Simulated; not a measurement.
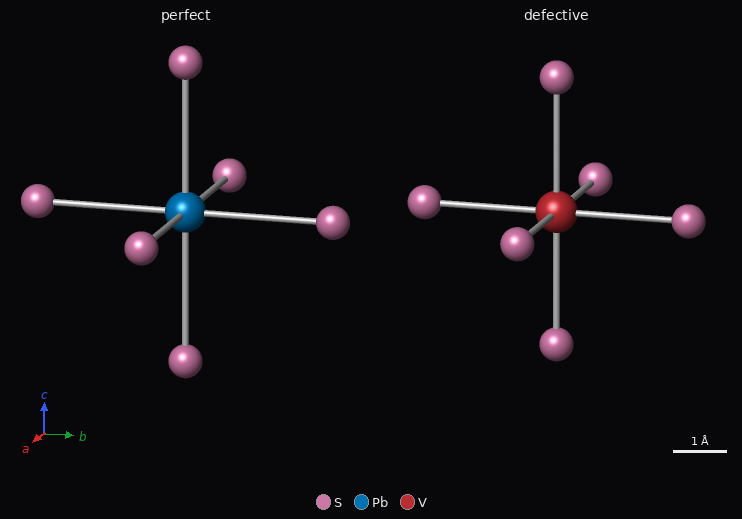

Left: perfect PbS. Right: the same region with one point defect, after relaxing the atoms in a supercell of 64 sites. A ball-and-stick model of the atoms within 3.3 Å of one point, seen slightly off an axis.

Computed with DFT, PBEsol, PAW, plane waves. (plane-wave cutoff 420 eV; k-point mesh 1 × 1 × 1; mesh shifted by (0.25, 0.25, 0.25); collinear spin) Fermi-Dirac smearing of 0.01 eV. The axes drawn are those of the host's conventional cell.

Question: Which defect is it?

Answer: A lead atom is replaced by vanadium.

The charge state of the cell is 0.

Question: What does the relaxation do around it?

Answer: In the host the Pb atom has 6 S at 2.95 Å; the V atom ends with 6 S at 2.62 to 2.66 Å. Of the host's atoms, a sulfur atom moves furthest from its site, by 0.33 Å. The cell's net moment is 3.00 μB.

Timing: the PBEsol relaxation behind this (64 atoms in its input) needed 14 s on one NVIDIA GB300 GPU, with 8 threads of Arm Neoverse V2. The machine was shared, so the time is rough. The program was a development build.
